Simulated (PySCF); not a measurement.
# BrFH2P−, cut into parts across a bond: interaction energy, part 3 of 4

PySCF 2.14.0. Atoms count from 0, parts from 1. The steps go on from the part before.

## 7. Coupled-cluster interaction energy: CCSD(T) and MP2, 3.50 Å

The job: settings as JSON, then the geometry in Å.

```
{"job": {"kind": "intercc", "basis": "aug-cc-pVDZ", "basis_mid": "aug-cc-pVTZ", "basis_large": "aug-cc-pVQZ"}, "charge": -1, "multiplicity": 1, "parts": [{"atoms": "0-3", "charge": 0, "multiplicity": 1}, {"atoms": "4-4", "charge": -1, "multiplicity": 1}]}
F      1.328106    -0.319437    -0.109739
P     -0.257608    -0.178117     0.505782
H     -0.789624    -1.070599    -0.457461
H     -0.539960     0.976355    -0.265270
Br    -3.689772     0.202493     1.065998
```

With the program's defaults for keys left out, this is: CCSD(T)/aug-cc-pVDZ and MP2/aug-cc-pVTZ, aug-cc-pVQZ counterpoise interaction energy, frozen core, gas phase.

Output:

```text
part 1, own basis, geometry of the cluster: E = -441.3994364115 (as before)

part 2, own basis, geometry of the cluster: E = -2572.5340453779 (as before)

part 1, own basis, relaxed alone: E = -441.4069203760 (as before)

part 2, own basis, relaxed alone: E = -2572.5340453779 (as before)

cluster
final grid: 6400 points
cycle   1  E = -3013.9509040649  dE = -8.422e-03  |g| = 4.019e-02  |ddm| = 3.784e-01
cycle   2  E = -3013.9518996288  dE = -9.956e-04  |g| = 1.979e-02  |ddm| = 1.037e-01
cycle   3  E = -3013.9520854763  dE = -1.858e-04  |g| = 9.859e-03  |ddm| = 3.490e-02
cycle   4  E = -3013.9521636144  dE = -7.814e-05  |g| = 2.220e-03  |ddm| = 2.988e-02
cycle   5  E = -3013.9521693286  dE = -5.714e-06  |g| = 7.669e-04  |ddm| = 8.723e-03
cycle   6  E = -3013.9521698243  dE = -4.958e-07  |g| = 2.792e-04  |ddm| = 2.735e-03
cycle   7  E = -3013.9521698906  dE = -6.626e-08  |g| = 8.592e-05  |ddm| = 9.601e-04
cycle   8  E = -3013.9521698985  dE = -7.945e-09  |g| = 2.251e-05  |ddm| = 3.565e-04
cycle   9  E = -3013.9521698991  dE = -5.903e-10  |g| = 5.449e-06  |ddm| = 1.125e-04
converged SCF energy = -3013.9521698991

part 1 in the basis of the cluster
final grid: 6400 points
cycle   1  E = -441.3995546938  dE = -1.177e-04  |g| = 1.676e-03  |ddm| = 2.842e-01
cycle   2  E = -441.3995556838  dE = -9.900e-07  |g| = 2.094e-04  |ddm| = 2.895e-02
cycle   3  E = -441.3995557073  dE = -2.353e-08  |g| = 2.711e-05  |ddm| = 4.270e-03
cycle   4  E = -441.3995557077  dE = -4.317e-10  |g| = 1.215e-05  |ddm| = 2.849e-04
converged SCF energy = -441.3995557077

part 2 in the basis of the cluster
final grid: 6400 points
cycle   1  E = -2572.5338073088  dE = -1.608e-05  |g| = 9.323e-04  |ddm| = 5.437e-02
cycle   2  E = -2572.5338078375  dE = -5.286e-07  |g| = 2.774e-04  |ddm| = 6.014e-03
cycle   3  E = -2572.5338078954  dE = -5.795e-08  |g| = 1.400e-04  |ddm| = 1.341e-03
cycle   4  E = -2572.5338079038  dE = -8.402e-09  |g| = 2.274e-05  |ddm| = 4.690e-04
cycle   5  E = -2572.5338079046  dE = -7.813e-10  |g| = 4.923e-06  |ddm| = 1.709e-04
converged SCF energy = -2572.5338079046

Interaction energy (kcal/mol)
  counterpoise      -14.382
  uncorrected       -15.299
  dispersion part     0.000
  deformation         2.380
  binding           -12.002

Decomposition of the uncorrected value (kcal/mol)
  electrostatic     -13.190
  Pauli               7.383
  orbital            -6.079
  dispersion          0.000
  correlation        -3.413

Charge of each part in the cluster: -0.033 -0.967
part 1, own basis, geometry of the cluster: E = -441.4119572799 (as before)

part 2, own basis, geometry of the cluster: E = -2572.5363904065 (as before)

part 1, own basis, relaxed alone: E = -441.4201358801 (as before)

part 2, own basis, relaxed alone: E = -2572.5363904065 (as before)

cluster
final grid: 6400 points
cycle   1  E = -3013.9656722985  dE = -8.403e-03  |g| = 4.195e-02  |ddm| = 4.174e-01
cycle   2  E = -3013.9666857340  dE = -1.013e-03  |g| = 2.004e-02  |ddm| = 1.325e-01
cycle   3  E = -3013.9668754420  dE = -1.897e-04  |g| = 1.017e-02  |ddm| = 4.249e-02
cycle   4  E = -3013.9669530912  dE = -7.765e-05  |g| = 2.417e-03  |ddm| = 3.666e-02
cycle   5  E = -3013.9669599166  dE = -6.825e-06  |g| = 7.968e-04  |ddm| = 1.269e-02
cycle   6  E = -3013.9669604473  dE = -5.307e-07  |g| = 3.289e-04  |ddm| = 3.383e-03
cycle   7  E = -3013.9669605210  dE = -7.373e-08  |g| = 9.953e-05  |ddm| = 1.285e-03
cycle   8  E = -3013.9669605311  dE = -1.011e-08  |g| = 2.597e-05  |ddm| = 5.413e-04
cycle   9  E = -3013.9669605319  dE = -7.822e-10  |g| = 6.777e-06  |ddm| = 1.370e-04
converged SCF energy = -3013.9669605319

part 1 in the basis of the cluster
final grid: 6400 points
cycle   1  E = -441.4119861810  dE = -2.854e-05  |g| = 9.000e-04  |ddm| = 2.803e-01
cycle   2  E = -441.4119864829  dE = -3.019e-07  |g| = 1.107e-04  |ddm| = 2.821e-02
cycle   3  E = -441.4119864884  dE = -5.440e-09  |g| = 1.604e-05  |ddm| = 3.772e-03
cycle   4  E = -441.4119864884  dE = -5.406e-11  |g| = 8.835e-06  |ddm| = 1.174e-04
converged SCF energy = -441.4119864884

part 2 in the basis of the cluster
final grid: 6400 points
cycle   1  E = -2572.5361489604  dE = -5.344e-06  |g| = 8.584e-04  |ddm| = 3.626e-02
cycle   2  E = -2572.5361493709  dE = -4.105e-07  |g| = 3.740e-04  |ddm| = 4.988e-03
cycle   3  E = -2572.5361494205  dE = -4.957e-08  |g| = 1.310e-04  |ddm| = 1.426e-03
cycle   4  E = -2572.5361494333  dE = -1.280e-08  |g| = 2.193e-05  |ddm| = 7.273e-04
cycle   5  E = -2572.5361494338  dE = -5.707e-10  |g| = 5.148e-06  |ddm| = 1.612e-04
converged SCF energy = -2572.5361494338

Interaction energy (kcal/mol)
  counterpoise      -14.651
  uncorrected       -15.310
  dispersion part     0.000
  deformation         2.962
  binding           -11.689

Decomposition of the uncorrected value (kcal/mol)
  electrostatic     -13.182
  Pauli               7.429
  orbital            -6.081
  dispersion          0.000
  correlation        -3.475

Charge of each part in the cluster: -0.034 -0.966
part 1 in the basis of the cluster: E(HF) = -441.355408885  E2 = -0.339276354  E(CCSD corr) = -0.363115479  (T) = -0.009809640
part 2 in the basis of the cluster: E(HF) = -2572.462627945  E2 = -0.147989081  E(CCSD corr) = -0.156948156  (T) = -0.003768763
cluster: E(HF) = -3013.836903644  E2 = -0.490324197  E(CCSD corr) = -0.522300775  (T) = -0.014040172

Counterpoise interaction energy (kcal/mol)
  hf_small                 -11.839
  mp2_small                -13.758
  ccsd_small               -13.243
  ccsdt_small              -13.533
  hf_large                 -11.813
  mp2_large                -14.651
  hf_middle                -11.801
  mp2_middle               -14.382
  scs_mp2_large            -13.840
  mp2_limit                -14.839
  ccsdt_less_mp2             0.226
  ccsdt_limit_estimate     -14.613
  bsse_mp2_large             0.658
```

Run time: 3.9 min. Hardware: 1 thread of Arm Neoverse N1, shared host; peak memory 1.2 GiB.

Contacts at this geometry (a selection, picked against the atoms' radii; other short pairs can be missing):

| atoms | distance (Å) | kind (by distance and angle) | angle (°) |
| --- | --- | --- | --- |
| P1···Br4 | 3.50 | inside the van der Waals sum | – |

| method | interaction energy (kcal/mol) | from CCSD(T), limit estimate (kcal/mol) |
| --- | --- | --- |
| HF/aug-cc-pVDZ | -11.84 | +2.77 |
| MP2/aug-cc-pVDZ | -13.76 | +0.85 |
| CCSD/aug-cc-pVDZ | -13.24 | +1.37 |
| CCSD(T)/aug-cc-pVDZ | -13.53 | +1.08 |
| HF/aug-cc-pVQZ | -11.81 | +2.80 |
| MP2/aug-cc-pVQZ | -14.65 | -0.04 |
| SCS-MP2/aug-cc-pVQZ | -13.84 | +0.77 |
| MP2, extrapolated | -14.84 | -0.23 |
| CCSD(T), limit estimate | -14.61 | 0 |

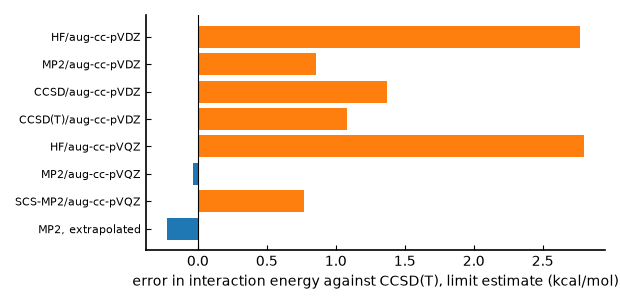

Error of each method against CCSD(T), limit estimate.

These energies keep the parts at their geometry in the cluster; deforming them to it costs 2.96 kcal/mol (MP2).

## 8. Coupled-cluster interaction energy: CCSD(T) and MP2, 2.52 Å

Same as in step 7 but for these lines:

```diff
@@ -5,2 +5,2 @@
 H     -0.539960     0.976355    -0.265270
-Br    -3.689772     0.202493     1.065998
+Br    -2.728766     0.095922     0.909138
```

With the program's defaults for keys left out, this is: CCSD(T)/aug-cc-pVDZ and MP2/aug-cc-pVTZ, aug-cc-pVQZ counterpoise interaction energy, frozen core, gas phase.

Output:

```text
part 1, own basis, geometry of the cluster: E = -441.3994364115 (as before)

part 2, own basis, geometry of the cluster: E = -2572.5340453779 (as before)

part 1, own basis, relaxed alone: E = -441.4069203760 (as before)

part 2, own basis, relaxed alone: E = -2572.5340453779 (as before)

cluster
final grid: 6400 points
cycle   1  E = -3013.9263529484  dE = -5.866e-02  |g| = 1.091e-01  |ddm| = 1.119e+00
cycle   2  E = -3013.9351077130  dE = -8.755e-03  |g| = 4.829e-02  |ddm| = 3.175e-01
cycle   3  E = -3013.9370577769  dE = -1.950e-03  |g| = 2.650e-02  |ddm| = 1.423e-01
cycle   4  E = -3013.9376583024  dE = -6.005e-04  |g| = 6.827e-03  |ddm| = 1.048e-01
cycle   5  E = -3013.9376960200  dE = -3.772e-05  |g| = 2.923e-03  |ddm| = 2.360e-02
cycle   6  E = -3013.9377009213  dE = -4.901e-06  |g| = 5.867e-04  |ddm| = 8.166e-03
cycle   7  E = -3013.9377012544  dE = -3.331e-07  |g| = 1.945e-04  |ddm| = 2.537e-03
cycle   8  E = -3013.9377012893  dE = -3.489e-08  |g| = 5.898e-05  |ddm| = 7.698e-04
cycle   9  E = -3013.9377012930  dE = -3.735e-09  |g| = 1.794e-05  |ddm| = 2.435e-04
cycle  10  E = -3013.9377012932  dE = -2.024e-10  |g| = 5.806e-06  |ddm| = 5.401e-05
converged SCF energy = -3013.9377012932

part 1 in the basis of the cluster
final grid: 6400 points
cycle   1  E = -441.3997157027  dE = -2.754e-04  |g| = 2.915e-03  |ddm| = 4.650e-01
cycle   2  E = -441.3997183660  dE = -2.663e-06  |g| = 3.603e-04  |ddm| = 5.212e-02
cycle   3  E = -441.3997184233  dE = -5.729e-08  |g| = 4.043e-05  |ddm| = 7.478e-03
cycle   4  E = -441.3997184241  dE = -8.210e-10  |g| = 1.247e-05  |ddm| = 4.330e-04
converged SCF energy = -441.3997184241

part 2 in the basis of the cluster
final grid: 6400 points
cycle   1  E = -2572.5337244759  dE = -3.493e-05  |g| = 1.343e-03  |ddm| = 1.275e-01
cycle   2  E = -2572.5337253444  dE = -8.685e-07  |g| = 3.062e-04  |ddm| = 1.253e-02
cycle   3  E = -2572.5337254277  dE = -8.330e-08  |g| = 1.659e-04  |ddm| = 2.256e-03
cycle   4  E = -2572.5337254354  dE = -7.705e-09  |g| = 2.993e-05  |ddm| = 4.273e-04
cycle   5  E = -2572.5337254365  dE = -1.071e-09  |g| = 3.715e-06  |ddm| = 2.939e-04
cycle   6  E = -2572.5337254365  dE = -2.228e-11  |g| = 9.597e-07  |ddm| = 6.856e-05
converged SCF energy = -2572.5337254365

Interaction energy (kcal/mol)
  counterpoise      -14.599
  uncorrected       -17.412
  dispersion part     0.000
  deformation         2.380
  binding           -12.218

Decomposition of the uncorrected value (kcal/mol)
  electrostatic     -62.188
  Pauli             103.248
  orbital           -43.929
  dispersion          0.000
  correlation       -14.544

Charge of each part in the cluster: -0.144 -0.856
part 1, own basis, geometry of the cluster: E = -441.4119572799 (as before)

part 2, own basis, geometry of the cluster: E = -2572.5363904065 (as before)

part 1, own basis, relaxed alone: E = -441.4201358801 (as before)

part 2, own basis, relaxed alone: E = -2572.5363904065 (as before)

cluster
final grid: 6400 points
cycle   1  E = -3013.9413578413  dE = -5.846e-02  |g| = 1.124e-01  |ddm| = 1.127e+00
cycle   2  E = -3013.9501583027  dE = -8.800e-03  |g| = 5.081e-02  |ddm| = 3.581e-01
cycle   3  E = -3013.9520714245  dE = -1.913e-03  |g| = 2.753e-02  |ddm| = 1.614e-01
cycle   4  E = -3013.9527364546  dE = -6.650e-04  |g| = 6.801e-03  |ddm| = 1.228e-01
cycle   5  E = -3013.9527780937  dE = -4.164e-05  |g| = 3.017e-03  |ddm| = 2.909e-02
cycle   6  E = -3013.9527827733  dE = -4.680e-06  |g| = 7.109e-04  |ddm| = 9.555e-03
cycle   7  E = -3013.9527831794  dE = -4.061e-07  |g| = 2.462e-04  |ddm| = 2.789e-03
cycle   8  E = -3013.9527832281  dE = -4.871e-08  |g| = 7.139e-05  |ddm| = 1.088e-03
cycle   9  E = -3013.9527832331  dE = -4.982e-09  |g| = 2.351e-05  |ddm| = 3.777e-04
cycle  10  E = -3013.9527832335  dE = -4.047e-10  |g| = 7.648e-06  |ddm| = 9.792e-05
converged SCF energy = -3013.9527832335

part 1 in the basis of the cluster
final grid: 6400 points
cycle   1  E = -441.4120158670  dE = -5.492e-05  |g| = 1.325e-03  |ddm| = 4.803e-01
cycle   2  E = -441.4120164840  dE = -6.170e-07  |g| = 1.689e-04  |ddm| = 4.809e-02
cycle   3  E = -441.4120164961  dE = -1.206e-08  |g| = 2.471e-05  |ddm| = 6.493e-03
cycle   4  E = -441.4120164962  dE = -1.384e-10  |g| = 1.379e-05  |ddm| = 2.062e-04
converged SCF energy = -441.4120164962

part 2 in the basis of the cluster
final grid: 6400 points
cycle   1  E = -2572.5360537529  dE = -8.761e-06  |g| = 1.135e-03  |ddm| = 6.419e-02
cycle   2  E = -2572.5360543536  dE = -6.006e-07  |g| = 5.009e-04  |ddm| = 6.268e-03
cycle   3  E = -2572.5360544237  dE = -7.011e-08  |g| = 1.599e-04  |ddm| = 1.737e-03
cycle   4  E = -2572.5360544401  dE = -1.637e-08  |g| = 2.685e-05  |ddm| = 7.950e-04
cycle   5  E = -2572.5360544406  dE = -5.921e-10  |g| = 3.769e-06  |ddm| = 2.732e-04
converged SCF energy = -2572.5360544406

Interaction energy (kcal/mol)
  counterpoise      -16.316
  uncorrected       -18.407
  dispersion part     0.000
  deformation         2.962
  binding           -13.354

Decomposition of the uncorrected value (kcal/mol)
  electrostatic     -62.048
  Pauli             102.905
  orbital           -43.855
  dispersion          0.000
  correlation       -15.409

Charge of each part in the cluster: -0.145 -0.855
part 1 in the basis of the cluster: E(HF) = -441.355566660  E2 = -0.339918056  E(CCSD corr) = -0.363772000  (T) = -0.009881939
part 2 in the basis of the cluster: E(HF) = -2572.462782134  E2 = -0.150364316  E(CCSD corr) = -0.159471900  (T) = -0.004104234
cluster: E(HF) = -3013.820060259  E2 = -0.503097946  E(CCSD corr) = -0.531286529  (T) = -0.015518171

Counterpoise interaction energy (kcal/mol)
  hf_small                  -1.074
  mp2_small                 -9.116
  ccsd_small                -6.121
  ccsdt_small               -7.082
  hf_large                  -2.957
  mp2_large                -16.316
  hf_middle                 -2.672
  mp2_middle               -14.599
  scs_mp2_large            -13.053
  mp2_limit                -17.361
  ccsdt_less_mp2             2.034
  ccsdt_limit_estimate     -15.327
  bsse_mp2_large             2.091
```

Wall time 4 min (1 thread of Arm Neoverse N1, shared host); peak memory 1.3 GiB.

Contacts at this geometry (a selection, picked against the atoms' radii; other short pairs can be missing):

| atoms | distance (Å) | kind (by distance and angle) | angle (°) |
| --- | --- | --- | --- |
| P1···Br4 | 2.52 | bonding distance | – |

Differences are taken before rounding.

| method | interaction energy (kcal/mol) | from CCSD(T), limit estimate (kcal/mol) |
| --- | --- | --- |
| HF/aug-cc-pVDZ | -1.07 | +14.25 |
| MP2/aug-cc-pVDZ | -9.12 | +6.21 |
| CCSD/aug-cc-pVDZ | -6.12 | +9.21 |
| CCSD(T)/aug-cc-pVDZ | -7.08 | +8.24 |
| HF/aug-cc-pVQZ | -2.96 | +12.37 |
| MP2/aug-cc-pVQZ | -16.32 | -0.99 |
| SCS-MP2/aug-cc-pVQZ | -13.05 | +2.27 |
| MP2, extrapolated | -17.36 | -2.03 |
| CCSD(T), limit estimate | -15.33 | 0 |

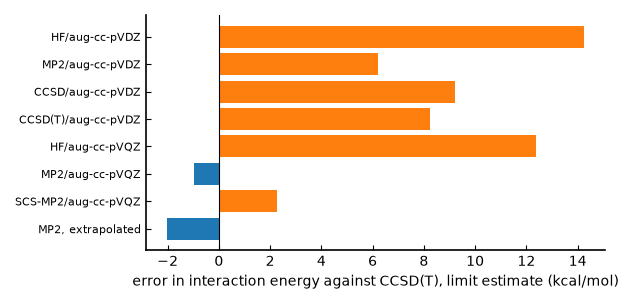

Deviations from CCSD(T), limit estimate, method by method.

These energies keep the parts at their geometry in the cluster; deforming them to it costs 2.96 kcal/mol (MP2).

## 9. Coupled-cluster interaction energy: CCSD(T) and MP2, 4.20 Å

Same as in step 8 but for these lines:

```diff
@@ -5,2 +5,2 @@
 H     -0.539960     0.976355    -0.265270
-Br    -2.728766     0.095922     0.909138
+Br    -4.376204     0.278615     1.178042
```

With the program's defaults for keys left out, this is: CCSD(T)/aug-cc-pVDZ and MP2/aug-cc-pVTZ, aug-cc-pVQZ counterpoise interaction energy, frozen core, gas phase.

Output:

```text
part 1, own basis, geometry of the cluster: E = -441.3994364115 (as before)

part 2, own basis, geometry of the cluster: E = -2572.5340453779 (as before)

part 1, own basis, relaxed alone: E = -441.4069203760 (as before)

part 2, own basis, relaxed alone: E = -2572.5340453779 (as before)

cluster
final grid: 6400 points
cycle   1  E = -3013.9464574506  dE = -3.318e-03  |g| = 2.667e-02  |ddm| = 2.022e-01
cycle   2  E = -3013.9467638226  dE = -3.064e-04  |g| = 1.385e-02  |ddm| = 6.070e-02
cycle   3  E = -3013.9468226329  dE = -5.881e-05  |g| = 5.561e-03  |ddm| = 1.985e-02
cycle   4  E = -3013.9468460423  dE = -2.341e-05  |g| = 1.407e-03  |ddm| = 1.645e-02
cycle   5  E = -3013.9468484621  dE = -2.420e-06  |g| = 4.104e-04  |ddm| = 6.110e-03
cycle   6  E = -3013.9468486628  dE = -2.007e-07  |g| = 1.307e-04  |ddm| = 1.831e-03
cycle   7  E = -3013.9468486784  dE = -1.563e-08  |g| = 4.673e-05  |ddm| = 4.726e-04
cycle   8  E = -3013.9468486804  dE = -1.954e-09  |g| = 1.453e-05  |ddm| = 1.822e-04
cycle   9  E = -3013.9468486806  dE = -2.251e-10  |g| = 3.314e-06  |ddm| = 6.791e-05
converged SCF energy = -3013.9468486806

part 1 in the basis of the cluster
final grid: 6400 points
cycle   1  E = -441.3994681117  dE = -3.179e-05  |g| = 8.703e-04  |ddm| = 1.500e-01
cycle   2  E = -441.3994684732  dE = -3.615e-07  |g| = 1.184e-04  |ddm| = 1.775e-02
cycle   3  E = -441.3994684824  dE = -9.207e-09  |g| = 1.354e-05  |ddm| = 2.682e-03
cycle   4  E = -441.3994684825  dE = -1.223e-10  |g| = 7.093e-06  |ddm| = 1.209e-04
converged SCF energy = -441.3994684825

part 2 in the basis of the cluster
final grid: 6400 points
cycle   1  E = -2572.5338523309  dE = -9.858e-06  |g| = 7.580e-04  |ddm| = 3.631e-02
cycle   2  E = -2572.5338527295  dE = -3.986e-07  |g| = 2.451e-04  |ddm| = 4.515e-03
cycle   3  E = -2572.5338527759  dE = -4.638e-08  |g| = 1.184e-04  |ddm| = 1.028e-03
cycle   4  E = -2572.5338527836  dE = -7.686e-09  |g| = 1.879e-05  |ddm| = 4.328e-04
cycle   5  E = -2572.5338527841  dE = -5.725e-10  |g| = 4.801e-06  |ddm| = 1.452e-04
converged SCF energy = -2572.5338527841

Interaction energy (kcal/mol)
  counterpoise       -9.080
  uncorrected        -9.486
  dispersion part     0.000
  deformation         2.380
  binding            -6.700

Decomposition of the uncorrected value (kcal/mol)
  electrostatic      -7.384
  Pauli               1.197
  orbital            -2.328
  dispersion          0.000
  correlation        -0.971

Charge of each part in the cluster: -0.012 -0.988
part 1, own basis, geometry of the cluster: E = -441.4119572799 (as before)

part 2, own basis, geometry of the cluster: E = -2572.5363904065 (as before)

part 1, own basis, relaxed alone: E = -441.4201358801 (as before)

part 2, own basis, relaxed alone: E = -2572.5363904065 (as before)

cluster
final grid: 6400 points
cycle   1  E = -3013.9612902953  dE = -3.293e-03  |g| = 2.804e-02  |ddm| = 2.442e-01
cycle   2  E = -3013.9616018654  dE = -3.116e-04  |g| = 1.393e-02  |ddm| = 8.145e-02
cycle   3  E = -3013.9616616284  dE = -5.976e-05  |g| = 5.812e-03  |ddm| = 2.275e-02
cycle   4  E = -3013.9616846620  dE = -2.303e-05  |g| = 1.542e-03  |ddm| = 1.878e-02
cycle   5  E = -3013.9616875241  dE = -2.862e-06  |g| = 4.419e-04  |ddm| = 8.043e-03
cycle   6  E = -3013.9616877554  dE = -2.313e-07  |g| = 1.420e-04  |ddm| = 2.387e-03
cycle   7  E = -3013.9616877729  dE = -1.748e-08  |g| = 5.305e-05  |ddm| = 6.823e-04
cycle   8  E = -3013.9616877751  dE = -2.219e-09  |g| = 1.676e-05  |ddm| = 2.440e-04
cycle   9  E = -3013.9616877754  dE = -2.856e-10  |g| = 4.095e-06  |ddm| = 8.795e-05
converged SCF energy = -3013.9616877754

part 1 in the basis of the cluster
final grid: 6400 points
cycle   1  E = -441.4119710891  dE = -1.398e-05  |g| = 5.707e-04  |ddm| = 1.753e-01
cycle   2  E = -441.4119712184  dE = -1.292e-07  |g| = 6.765e-05  |ddm| = 1.763e-02
cycle   3  E = -441.4119712206  dE = -2.237e-09  |g| = 8.930e-06  |ddm| = 2.279e-03
cycle   4  E = -441.4119712206  dE = -2.171e-11  |g| = 5.224e-06  |ddm| = 7.690e-05
converged SCF energy = -441.4119712206

part 2 in the basis of the cluster
final grid: 6400 points
cycle   1  E = -2572.5361969786  dE = -3.797e-06  |g| = 7.175e-04  |ddm| = 2.024e-02
cycle   2  E = -2572.5361973064  dE = -3.278e-07  |g| = 3.098e-04  |ddm| = 3.556e-03
cycle   3  E = -2572.5361973471  dE = -4.065e-08  |g| = 1.164e-04  |ddm| = 1.224e-03
cycle   4  E = -2572.5361973579  dE = -1.085e-08  |g| = 1.924e-05  |ddm| = 6.870e-04
cycle   5  E = -2572.5361973584  dE = -4.957e-10  |g| = 5.207e-06  |ddm| = 1.640e-04
converged SCF energy = -2572.5361973584

Interaction energy (kcal/mol)
  counterpoise       -9.158
  uncorrected        -9.463
  dispersion part     0.000
  deformation         2.962
  binding            -6.195

Decomposition of the uncorrected value (kcal/mol)
  electrostatic      -7.381
  Pauli               1.202
  orbital            -2.316
  dispersion          0.000
  correlation        -0.968

Charge of each part in the cluster: -0.012 -0.988
part 1 in the basis of the cluster: E(HF) = -441.355186162  E2 = -0.339158836  E(CCSD corr) = -0.362997072  (T) = -0.009793234
part 2 in the basis of the cluster: E(HF) = -2572.462558293  E2 = -0.147332180  E(CCSD corr) = -0.156287016  (T) = -0.003679961
cluster: E(HF) = -3013.831399637  E2 = -0.487146750  E(CCSD corr) = -0.519768290  (T) = -0.013561797

Counterpoise interaction energy (kcal/mol)
  hf_small                  -8.569
  mp2_small                 -8.980
  ccsd_small                -8.873
  ccsdt_small               -8.928
  hf_large                  -8.483
  mp2_large                 -9.158
  hf_middle                 -8.489
  mp2_middle                -9.080
  scs_mp2_large             -8.883
  mp2_limit                 -9.218
  ccsdt_less_mp2             0.052
  ccsdt_limit_estimate      -9.166
  bsse_mp2_large             0.305
```

It took 4 min on 1 thread of Arm Neoverse N1, shared host; peak memory 1.2 GiB.

Contacts at this geometry (a selection, picked against the atoms' radii; other short pairs can be missing):

| atoms | distance (Å) | kind (by distance and angle) | angle (°) |
| --- | --- | --- | --- |
| P1···Br4 | 4.20 | beyond van der Waals contact | – |

Differences are taken before rounding.

| method | interaction energy (kcal/mol) | from CCSD(T), limit estimate (kcal/mol) |
| --- | --- | --- |
| HF/aug-cc-pVDZ | -8.57 | +0.60 |
| MP2/aug-cc-pVDZ | -8.98 | +0.19 |
| CCSD/aug-cc-pVDZ | -8.87 | +0.29 |
| CCSD(T)/aug-cc-pVDZ | -8.93 | +0.24 |
| HF/aug-cc-pVQZ | -8.48 | +0.68 |
| MP2/aug-cc-pVQZ | -9.16 | +0.01 |
| SCS-MP2/aug-cc-pVQZ | -8.88 | +0.28 |
| MP2, extrapolated | -9.22 | -0.05 |
| CCSD(T), limit estimate | -9.17 | 0 |

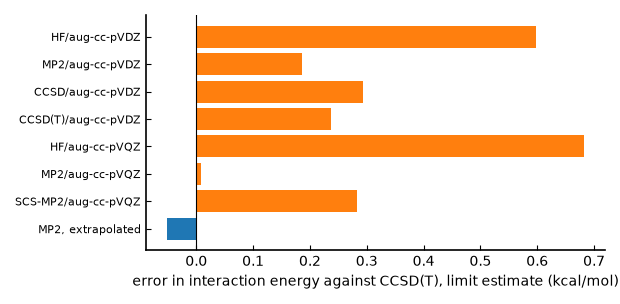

Deviations from CCSD(T), limit estimate, method by method.

These energies keep the parts at their geometry in the cluster; deforming them to it costs 2.96 kcal/mol (MP2).

(Part 3 of 4 ends here.)
